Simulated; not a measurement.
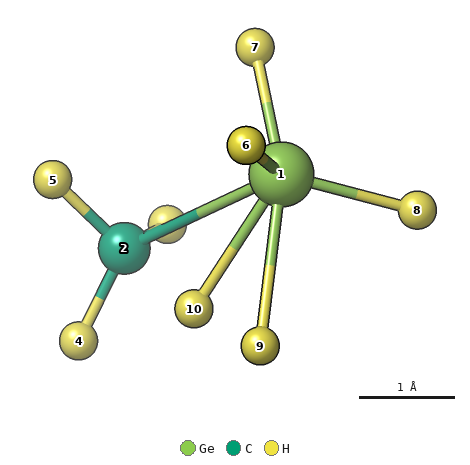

**Figure 1.** The input geometry (ball-and-stick view, seen at a tilt; atoms are numbered from 1 in the order of the input). Sticks mark near contacts. Bond lengths as drawn: C–Ge 2.28 Å, C–H 1.09 to 1.10 Å and Ge–H 1.54 to 1.89 Å.

**Run report: CH$_{8}$Ge, molecular dynamics (part 1 of 4)**

The run: molecular dynamics of CH$_{8}$Ge. Method and program: RKS PBE0-D4/def2-mTZVP.

It belongs to a series of runs on one base structure; here: dynamics from the highest image of the converged band. Figures and captions count atoms from 1; the log counts them from 0 in places.

### Input file
```yaml
crystal:
  periodic: [false, false, false]
  atoms:
    - { symbol: Ge, position_ang: [0.077157, -0.233455, -0.000957] }
    - { symbol: C, position_ang: [0.01419, -0.080769, 2.275075] }
    - { symbol: H, position_ang: [-1.068442, -0.022129, 2.384645] }
    - { symbol: H, position_ang: [0.40873, -0.717002, 3.080038] }
    - { symbol: H, position_ang: [0.472701, 0.904123, 2.361512] }
    - { symbol: H, position_ang: [1.401939, 0.138415, -0.684848] }
    - { symbol: H, position_ang: [-0.727869, 1.126015, 0.089111] }
    - { symbol: H, position_ang: [-0.895351, -1.221103, -0.665131] }
    - { symbol: H, position_ang: [0.985947, -1.758267, 0.645719] }
    - { symbol: H, position_ang: [0.570498, -1.040128, 1.463132] }
basis:
  gaussian: { orbitals: def2-mTZVP }
hamiltonian:
  xc: pbe0
  dispersion: d4
md:
  timestep: 0.5
  n_steps: 200
  ensemble: nve
  temperature: 300.0
  initial_velocities: maxwell_boltzmann
  seed: 4726
```

Hardware: 1 thread of Arm Neoverse V1, 24 GiB of memory available, shared host.

Run as:
```bash
dft run input.yaml --threads 1 --pin off --max-ram 2048MiB --backend cpu --events-out ev --progress --plain --runs-dir out
```

### What the program printed
```
Engine: dft, aarch64-unknown-linux-gnu
Functional definition: PBE0
  parameter a = 0.25
  parameter kappa = 0.804
  parameter beta = 0.06672455060314922
  exchange = (1 - a)*pbe_x(kappa = kappa, mu = beta*pi^2/3) + a*exact_x
  correlation = pbe_c(beta = beta)
837 factors; integrals over basis functions are off by at most 6.2e-4 eV
mean field evaluation 1: about -57667.6282 eV, gradient 5.0e1 eV
mean field evaluation 2: about -57663.3601 eV, gradient 6.0e1 eV
mean field evaluation 4: about -57672.7722 eV, gradient 1.1e0 eV
mean field evaluation 8: about -57672.7947 eV, gradient 2.2e-2 eV
mean field -57672.79473534 eV, -2119.4361144994 hartree, gradient 2.8e-5 eV, S^2 0.000000; 0 other end points of the search recorded, 0 dependent functions left out
the calculation of the forces begins
reference -57672.79476444 eV, -2119.4361155688 hartree; 23, 23 occupied and 56, 56 virtual orbitals, 837 factors
md step     0: t =     0.00 fs  T =   300.0 K  F+E_penalty+E_count = -57672.91640293 eV  E_kin = 0.310224 eV  conserved = -57672.60617893 eV  (23 SCF iters)
these checks for a lower state are left out or cut short: starts, cluster_reference, orbital_swaps, neighbouring_geometries, increment
837 factors; integrals over basis functions are off by at most 6.2e-4 eV
mean field evaluation 16: about -57672.7699 eV, gradient 2.7e-3 eV
mean field -57672.78798821 eV, -2119.4358665471 hartree, gradient 8.7e-6 eV, S^2 0.000000; 0 other end points of the search recorded, 0 dependent functions left out
the calculation of the forces begins
reference -57672.78801732 eV, -2119.4358676167 hartree; 23, 23 occupied and 56, 56 virtual orbitals, 837 factors
md step     1: t =     0.50 fs  T =   293.3 K  F+E_penalty+E_count = -57672.90942418 eV  E_kin = 0.303346 eV  conserved = -57672.60607819 eV  (27 SCF iters)
[... from here on the SCF iterations and repeated set-up lines of each step are left out, up to the last step ...]
md step     2: t =     1.00 fs  T =   274.7 K  F+E_penalty+E_count = -57672.88990824 eV  E_kin = 0.284083 eV  conserved = -57672.60582478 eV  (27 SCF iters)
md step     3: t =     1.50 fs  T =   247.9 K  F+E_penalty+E_count = -57672.86179294 eV  E_kin = 0.256311 eV  conserved = -57672.60548151 eV  (27 SCF iters)
md step     4: t =     2.00 fs  T =   217.9 K  F+E_penalty+E_count = -57672.83043699 eV  E_kin = 0.225306 eV  conserved = -57672.60513080 eV  (27 SCF iters)
md step     5: t =     2.50 fs  T =   190.0 K  F+E_penalty+E_count = -57672.80132977 eV  E_kin = 0.196481 eV  conserved = -57672.60484923 eV  (22 SCF iters)
md step     6: t =     3.00 fs  T =   168.5 K  F+E_penalty+E_count = -57672.77889478 eV  E_kin = 0.174212 eV  conserved = -57672.60468257 eV  (23 SCF iters)
md step     7: t =     3.50 fs  T =   155.8 K  F+E_penalty+E_count = -57672.76577368 eV  E_kin = 0.161141 eV  conserved = -57672.60463273 eV  (23 SCF iters)
md step     8: t =     4.00 fs  T =   152.9 K  F+E_penalty+E_count = -57672.76279299 eV  E_kin = 0.158130 eV  conserved = -57672.60466272 eV  (27 SCF iters)
md step     9: t =     4.50 fs  T =   159.4 K  F+E_penalty+E_count = -57672.76953906 eV  E_kin = 0.164823 eV  conserved = -57672.60471643 eV  (27 SCF iters)
md step    10: t =     5.00 fs  T =   174.6 K  F+E_penalty+E_count = -57672.78524698 eV  E_kin = 0.180506 eV  conserved = -57672.60474145 eV  (28 SCF iters)
md step    11: t =     5.50 fs  T =   198.2 K  F+E_penalty+E_count = -57672.80964718 eV  E_kin = 0.204938 eV  conserved = -57672.60470901 eV  (28 SCF iters)
md step    12: t =     6.00 fs  T =   231.0 K  F+E_penalty+E_count = -57672.84345326 eV  E_kin = 0.238823 eV  conserved = -57672.60462995 eV  (27 SCF iters)
md step    13: t =     6.50 fs  T =   274.3 K  F+E_penalty+E_count = -57672.88823458 eV  E_kin = 0.283666 eV  conserved = -57672.60456879 eV  (27 SCF iters)
md step    14: t =     7.00 fs  T =   329.6 K  F+E_penalty+E_count = -57672.94547907 eV  E_kin = 0.340835 eV  conserved = -57672.60464440 eV  (27 SCF iters)
md step    15: t =     7.50 fs  T =   396.4 K  F+E_penalty+E_count = -57673.01486017 eV  E_kin = 0.409859 eV  conserved = -57672.60500090 eV  (27 SCF iters)
md step    16: t =     8.00 fs  T =   470.4 K  F+E_penalty+E_count = -57673.09220150 eV  E_kin = 0.486475 eV  conserved = -57672.60572616 eV  (27 SCF iters, 3 dispersion substeps)
md step    17: t =     8.50 fs  T =   543.1 K  F+E_penalty+E_count = -57673.16837331 eV  E_kin = 0.561650 eV  conserved = -57672.60672322 eV  (24 SCF iters, 3 dispersion substeps)
md step    18: t =     9.00 fs  T =   602.8 K  F+E_penalty+E_count = -57673.23097998 eV  E_kin = 0.623374 eV  conserved = -57672.60760646 eV  (28 SCF iters, 3 dispersion substeps)
md step    19: t =     9.50 fs  T =   640.6 K  F+E_penalty+E_count = -57673.27019603 eV  E_kin = 0.662427 eV  conserved = -57672.60776927 eV  (27 SCF iters, 3 dispersion substeps)
md step    20: t =    10.00 fs  T =   658.1 K  F+E_penalty+E_count = -57673.28737742 eV  E_kin = 0.680576 eV  conserved = -57672.60680167 eV  (27 SCF iters, 3 dispersion substeps)
md step    21: t =    10.50 fs  T =   672.1 K  F+E_penalty+E_count = -57673.30010909 eV  E_kin = 0.694989 eV  conserved = -57672.60512027 eV  (27 SCF iters, 3 dispersion substeps)
md step    22: t =    11.00 fs  T =   707.0 K  F+E_penalty+E_count = -57673.33511908 eV  E_kin = 0.731103 eV  conserved = -57672.60401628 eV  (27 SCF iters, 3 dispersion substeps)
md step    23: t =    11.50 fs  T =   778.4 K  F+E_penalty+E_count = -57673.40943142 eV  E_kin = 0.804916 eV  conserved = -57672.60451519 eV  (27 SCF iters, 3 dispersion substeps)
md step    24: t =    12.00 fs  T =   879.8 K  F+E_penalty+E_count = -57673.51596275 eV  E_kin = 0.909740 eV  conserved = -57672.60622301 eV  (27 SCF iters, 3 dispersion substeps)
md step    25: t =    12.50 fs  T =   987.6 K  F+E_penalty+E_count = -57673.62906139 eV  E_kin = 1.021238 eV  conserved = -57672.60782383 eV  (24 SCF iters, 3 dispersion substeps)
md step    26: t =    13.00 fs  T =  1078.2 K  F+E_penalty+E_count = -57673.72341842 eV  E_kin = 1.114972 eV  conserved = -57672.60844615 eV  (24 SCF iters, 3 dispersion substeps)
md step    27: t =    13.50 fs  T =  1140.6 K  F+E_penalty+E_count = -57673.78759038 eV  E_kin = 1.179473 eV  conserved = -57672.60811753 eV  (22 SCF iters, 3 dispersion substeps)
md step    28: t =    14.00 fs  T =  1177.3 K  F+E_penalty+E_count = -57673.82475328 eV  E_kin = 1.217465 eV  conserved = -57672.60728868 eV  (22 SCF iters, 3 dispersion substeps)
md step    29: t =    14.50 fs  T =  1199.3 K  F+E_penalty+E_count = -57673.84656416 eV  E_kin = 1.240215 eV  conserved = -57672.60634965 eV  (23 SCF iters, 3 dispersion substeps)
md step    30: t =    15.00 fs  T =  1220.1 K  F+E_penalty+E_count = -57673.86718156 eV  E_kin = 1.261676 eV  conserved = -57672.60550606 eV  (23 SCF iters, 3 dispersion substeps)
md step    31: t =    15.50 fs  T =  1252.2 K  F+E_penalty+E_count = -57673.89974952 eV  E_kin = 1.294894 eV  conserved = -57672.60485539 eV  (22 SCF iters, 3 dispersion substeps)
md step    32: t =    16.00 fs  T =  1305.6 K  F+E_penalty+E_count = -57673.95454494 eV  E_kin = 1.350075 eV  conserved = -57672.60446994 eV  (25 SCF iters, 3 dispersion substeps)
md step    33: t =    16.50 fs  T =  1386.0 K  F+E_penalty+E_count = -57674.03765681 eV  E_kin = 1.433240 eV  conserved = -57672.60441678 eV  (25 SCF iters, 3 dispersion substeps)
md step    34: t =    17.00 fs  T =  1494.2 K  F+E_penalty+E_count = -57674.14987365 eV  E_kin = 1.545139 eV  conserved = -57672.60473480 eV  (26 SCF iters, 3 dispersion substeps)
md step    35: t =    17.50 fs  T =  1625.3 K  F+E_penalty+E_count = -57674.28607885 eV  E_kin = 1.680671 eV  conserved = -57672.60540766 eV  (26 SCF iters, 3 dispersion substeps)
md step    36: t =    18.00 fs  T =  1768.9 K  F+E_penalty+E_count = -57674.43554380 eV  E_kin = 1.829193 eV  conserved = -57672.60635104 eV  (26 SCF iters, 3 dispersion substeps)
md step    37: t =    18.50 fs  T =  1910.8 K  F+E_penalty+E_count = -57674.58333655 eV  E_kin = 1.975934 eV  conserved = -57672.60740295 eV  (24 SCF iters, 3 dispersion substeps)
md step    38: t =    19.00 fs  T =  2035.3 K  F+E_penalty+E_count = -57674.71299348 eV  E_kin = 2.104683 eV  conserved = -57672.60831014 eV  (25 SCF iters, 3 dispersion substeps)
md step    39: t =    19.50 fs  T =  2129.3 K  F+E_penalty+E_count = -57674.81057332 eV  E_kin = 2.201829 eV  conserved = -57672.60874471 eV  (26 SCF iters, 3 dispersion substeps)
md step    40: t =    20.00 fs  T =  2186.7 K  F+E_penalty+E_count = -57674.86968948 eV  E_kin = 2.261273 eV  conserved = -57672.60841625 eV  (26 SCF iters, 3 dispersion substeps)
md step    41: t =    20.50 fs  T =  2212.9 K  F+E_penalty+E_count = -57674.89566191 eV  E_kin = 2.288346 eV  conserved = -57672.60731610 eV  (25 SCF iters, 3 dispersion substeps)
md step    42: t =    21.00 fs  T =  2223.5 K  F+E_penalty+E_count = -57674.90523731 eV  E_kin = 2.299314 eV  conserved = -57672.60592333 eV  (26 SCF iters, 3 dispersion substeps)
md step    43: t =    21.50 fs  T =  2238.0 K  F+E_penalty+E_count = -57674.91928038 eV  E_kin = 2.314269 eV  conserved = -57672.60501168 eV  (26 SCF iters, 3 dispersion substeps)
md step    44: t =    22.00 fs  T =  2269.2 K  F+E_penalty+E_count = -57674.95154109 eV  E_kin = 2.346506 eV  conserved = -57672.60503532 eV  (27 SCF iters, 3 dispersion substeps)
md step    45: t =    22.50 fs  T =  2317.4 K  F+E_penalty+E_count = -57675.00209216 eV  E_kin = 2.396353 eV  conserved = -57672.60573920 eV  (27 SCF iters, 3 dispersion substeps)
md step    46: t =    23.00 fs  T =  2373.4 K  F+E_penalty+E_count = -57675.06073732 eV  E_kin = 2.454245 eV  conserved = -57672.60649220 eV  (27 SCF iters, 3 dispersion substeps)
md step    47: t =    23.50 fs  T =  2426.4 K  F+E_penalty+E_count = -57675.11596861 eV  E_kin = 2.509091 eV  conserved = -57672.60687748 eV  (26 SCF iters, 3 dispersion substeps)
md step    48: t =    24.00 fs  T =  2470.2 K  F+E_penalty+E_count = -57675.16131149 eV  E_kin = 2.554435 eV  conserved = -57672.60687608 eV  (26 SCF iters, 3 dispersion substeps)
md step    49: t =    24.50 fs  T =  2504.1 K  F+E_penalty+E_count = -57675.19608710 eV  E_kin = 2.589423 eV  conserved = -57672.60666368 eV  (25 SCF iters, 3 dispersion substeps)
md step    50: t =    25.00 fs  T =  2530.5 K  F+E_penalty+E_count = -57675.22311046 eV  E_kin = 2.616718 eV  conserved = -57672.60639240 eV  (26 SCF iters, 3 dispersion substeps)
md step    51: t =    25.50 fs  T =  2553.3 K  F+E_penalty+E_count = -57675.24645188 eV  E_kin = 2.640327 eV  conserved = -57672.60612523 eV  (26 SCF iters, 3 dispersion substeps)
md step    52: t =    26.00 fs  T =  2576.7 K  F+E_penalty+E_count = -57675.27037507 eV  E_kin = 2.664504 eV  conserved = -57672.60587119 eV  (26 SCF iters, 3 dispersion substeps)
md step    53: t =    26.50 fs  T =  2604.7 K  F+E_penalty+E_count = -57675.29905952 eV  E_kin = 2.693424 eV  conserved = -57672.60563560 eV  (26 SCF iters, 3 dispersion substeps)
md step    54: t =    27.00 fs  T =  2640.9 K  F+E_penalty+E_count = -57675.33639949 eV  E_kin = 2.730948 eV  conserved = -57672.60545107 eV  (26 SCF iters, 3 dispersion substeps)
md step    55: t =    27.50 fs  T =  2688.4 K  F+E_penalty+E_count = -57675.38542282 eV  E_kin = 2.780037 eV  conserved = -57672.60538576 eV  (27 SCF iters, 3 dispersion substeps)
md step    56: t =    28.00 fs  T =  2748.0 K  F+E_penalty+E_count = -57675.44721867 eV  E_kin = 2.841691 eV  conserved = -57672.60552768 eV  (24 SCF iters, 3 dispersion substeps)
md step    57: t =    28.50 fs  T =  2817.7 K  F+E_penalty+E_count = -57675.51963803 eV  E_kin = 2.913697 eV  conserved = -57672.60594090 eV  (27 SCF iters, 3 dispersion substeps)
md step    58: t =    29.00 fs  T =  2891.3 K  F+E_penalty+E_count = -57675.59645094 eV  E_kin = 2.989852 eV  conserved = -57672.60659919 eV  (26 SCF iters, 3 dispersion substeps)
md step    59: t =    29.50 fs  T =  2959.7 K  F+E_penalty+E_count = -57675.66794025 eV  E_kin = 3.060613 eV  conserved = -57672.60732746 eV  (26 SCF iters, 3 dispersion substeps)
md step    60: t =    30.00 fs  T =  3013.2 K  F+E_penalty+E_count = -57675.72373919 eV  E_kin = 3.115938 eV  conserved = -57672.60780148 eV  (26 SCF iters, 3 dispersion substeps)
md step    61: t =    30.50 fs  T =  3046.3 K  F+E_penalty+E_count = -57675.75776938 eV  E_kin = 3.150102 eV  conserved = -57672.60766706 eV  (25 SCF iters, 3 dispersion substeps)
md step    62: t =    31.00 fs  T =  3062.2 K  F+E_penalty+E_count = -57675.77334271 eV  E_kin = 3.166547 eV  conserved = -57672.60679526 eV  (26 SCF iters, 3 dispersion substeps)
md step    63: t =    31.50 fs  T =  3074.3 K  F+E_penalty+E_count = -57675.78460374 eV  E_kin = 3.179060 eV  conserved = -57672.60554353 eV  (26 SCF iters, 3 dispersion substeps)
md step    64: t =    32.00 fs  T =  3100.4 K  F+E_penalty+E_count = -57675.81078150 eV  E_kin = 3.206096 eV  conserved = -57672.60468592 eV  (26 SCF iters, 3 dispersion substeps)
md step    65: t =    32.50 fs  T =  3152.4 K  F+E_penalty+E_count = -57675.86471602 eV  E_kin = 3.259880 eV  conserved = -57672.60483564 eV  (26 SCF iters, 3 dispersion substeps)
md step    66: t =    33.00 fs  T =  3228.1 K  F+E_penalty+E_count = -57675.94399921 eV  E_kin = 3.338129 eV  conserved = -57672.60587042 eV  (25 SCF iters, 3 dispersion substeps)
md step    67: t =    33.50 fs  T =  3312.7 K  F+E_penalty+E_count = -57676.03264974 eV  E_kin = 3.425571 eV  conserved = -57672.60707868 eV  (27 SCF iters, 3 dispersion substeps)
md step    68: t =    34.00 fs  T =  3388.1 K  F+E_penalty+E_count = -57676.11135911 eV  E_kin = 3.503528 eV  conserved = -57672.60783108 eV  (27 SCF iters, 3 dispersion substeps)
md step    69: t =    34.50 fs  T =  3441.8 K  F+E_penalty+E_count = -57676.16702411 eV  E_kin = 3.559058 eV  conserved = -57672.60796639 eV  (26 SCF iters, 3 dispersion substeps)
md step    70: t =    35.00 fs  T =  3469.9 K  F+E_penalty+E_count = -57676.19578240 eV  E_kin = 3.588129 eV  conserved = -57672.60765318 eV  (27 SCF iters, 3 dispersion substeps)
md step    71: t =    35.50 fs  T =  3475.5 K  F+E_penalty+E_count = -57676.20100984 eV  E_kin = 3.593899 eV  conserved = -57672.60711041 eV  (27 SCF iters, 3 dispersion substeps)
md step    72: t =    36.00 fs  T =  3465.6 K  F+E_penalty+E_count = -57676.19016242 eV  E_kin = 3.583680 eV  conserved = -57672.60648267 eV  (27 SCF iters, 3 dispersion substeps)
md step    73: t =    36.50 fs  T =  3449.1 K  F+E_penalty+E_count = -57676.17246162 eV  E_kin = 3.566604 eV  conserved = -57672.60585748 eV  (27 SCF iters, 3 dispersion substeps)
md step    74: t =    37.00 fs  T =  3435.0 K  F+E_penalty+E_count = -57676.15737015 eV  E_kin = 3.552059 eV  conserved = -57672.60531091 eV  (27 SCF iters, 3 dispersion substeps)
md step    75: t =    37.50 fs  T =  3431.4 K  F+E_penalty+E_count = -57676.15327621 eV  E_kin = 3.548354 eV  conserved = -57672.60492206 eV  (22 SCF iters, 3 dispersion substeps)
md step    76: t =    38.00 fs  T =  3444.0 K  F+E_penalty+E_count = -57676.16617278 eV  E_kin = 3.561409 eV  conserved = -57672.60476328 eV  (27 SCF iters, 3 dispersion substeps)
md step    77: t =    38.50 fs  T =  3475.2 K  F+E_penalty+E_count = -57676.19847509 eV  E_kin = 3.593591 eV  conserved = -57672.60488454 eV  (27 SCF iters, 3 dispersion substeps)
md step    78: t =    39.00 fs  T =  3522.9 K  F+E_penalty+E_count = -57676.24822288 eV  E_kin = 3.642923 eV  conserved = -57672.60529971 eV  (27 SCF iters, 3 dispersion substeps)
md step    79: t =    39.50 fs  T =  3580.9 K  F+E_penalty+E_count = -57676.30890062 eV  E_kin = 3.702930 eV  conserved = -57672.60597026 eV  (26 SCF iters, 3 dispersion substeps)
md step    80: t =    40.00 fs  T =  3639.3 K  F+E_penalty+E_count = -57676.37013212 eV  E_kin = 3.763348 eV  conserved = -57672.60678376 eV  (25 SCF iters, 3 dispersion substeps)
md step    81: t =    40.50 fs  T =  3686.4 K  F+E_penalty+E_count = -57676.41956358 eV  E_kin = 3.812031 eV  conserved = -57672.60753297 eV  (25 SCF iters, 3 dispersion substeps)
md step    82: t =    41.00 fs  T =  3711.7 K  F+E_penalty+E_count = -57676.44616845 eV  E_kin = 3.838237 eV  conserved = -57672.60793128 eV  (25 SCF iters, 3 dispersion substeps)
md step    83: t =    41.50 fs  T =  3710.4 K  F+E_penalty+E_count = -57676.44459863 eV  E_kin = 3.836878 eV  conserved = -57672.60772042 eV  (26 SCF iters, 3 dispersion substeps)
md step    84: t =    42.00 fs  T =  3686.3 K  F+E_penalty+E_count = -57676.41884242 eV  E_kin = 3.811959 eV  conserved = -57672.60688349 eV  (26 SCF iters, 3 dispersion substeps)
md step    85: t =    42.50 fs  T =  3651.8 K  F+E_penalty+E_count = -57676.38209933 eV  E_kin = 3.776286 eV  conserved = -57672.60581342 eV  (25 SCF iters, 3 dispersion substeps)
md step    86: t =    43.00 fs  T =  3622.1 K  F+E_penalty+E_count = -57676.35074382 eV  E_kin = 3.745592 eV  conserved = -57672.60515225 eV  (26 SCF iters, 3 dispersion substeps)
md step    87: t =    43.50 fs  T =  3606.8 K  F+E_penalty+E_count = -57676.33497969 eV  E_kin = 3.729692 eV  conserved = -57672.60528755 eV  (25 SCF iters, 3 dispersion substeps)
md step    88: t =    44.00 fs  T =  3604.4 K  F+E_penalty+E_count = -57676.33326343 eV  E_kin = 3.727244 eV  conserved = -57672.60601920 eV  (26 SCF iters, 3 dispersion substeps)
md step    89: t =    44.50 fs  T =  3605.4 K  F+E_penalty+E_count = -57676.33504902 eV  E_kin = 3.728249 eV  conserved = -57672.60680050 eV  (26 SCF iters, 3 dispersion substeps)
md step    90: t =    45.00 fs  T =  3598.8 K  F+E_penalty+E_count = -57676.32862247 eV  E_kin = 3.721406 eV  conserved = -57672.60721661 eV  (26 SCF iters, 3 dispersion substeps)
md step    91: t =    45.50 fs  T =  3578.3 K  F+E_penalty+E_count = -57676.30737738 eV  E_kin = 3.700203 eV  conserved = -57672.60717406 eV  (26 SCF iters, 3 dispersion substeps)
md step    92: t =    46.00 fs  T =  3544.0 K  F+E_penalty+E_count = -57676.27154725 eV  E_kin = 3.664759 eV  conserved = -57672.60678776 eV  (25 SCF iters, 3 dispersion substeps)
md step    93: t =    46.50 fs  T =  3501.2 K  F+E_penalty+E_count = -57676.22670166 eV  E_kin = 3.620469 eV  conserved = -57672.60623247 eV  (23 SCF iters, 3 dispersion substeps)
md step    94: t =    47.00 fs  T =  3457.6 K  F+E_penalty+E_count = -57676.18114015 eV  E_kin = 3.575467 eV  conserved = -57672.60567342 eV  (26 SCF iters, 3 dispersion substeps)
md step    95: t =    47.50 fs  T =  3421.5 K  F+E_penalty+E_count = -57676.14332926 eV  E_kin = 3.538090 eV  conserved = -57672.60523976 eV  (25 SCF iters, 3 dispersion substeps)
md step    96: t =    48.00 fs  T =  3399.0 K  F+E_penalty+E_count = -57676.11986935 eV  E_kin = 3.514865 eV  conserved = -57672.60500391 eV  (25 SCF iters, 3 dispersion substeps)
md step    97: t =    48.50 fs  T =  3393.7 K  F+E_penalty+E_count = -57676.11431058 eV  E_kin = 3.509333 eV  conserved = -57672.60497774 eV  (26 SCF iters, 3 dispersion substeps)
md step    98: t =    49.00 fs  T =  3405.7 K  F+E_penalty+E_count = -57676.12688260 eV  E_kin = 3.521748 eV  conserved = -57672.60513493 eV  (26 SCF iters, 3 dispersion substeps)
md step    99: t =    49.50 fs  T =  3432.4 K  F+E_penalty+E_count = -57676.15483401 eV  E_kin = 3.549391 eV  conserved = -57672.60544304 eV  (26 SCF iters, 3 dispersion substeps)
```

Run time: the PBE0-D4/def2-mTZVP dynamics run behind this (10 atoms in its input) took 8.7 min of wall time on one thread of Arm Neoverse V1. The machine was shared, so the time is rough. The program was a development build.
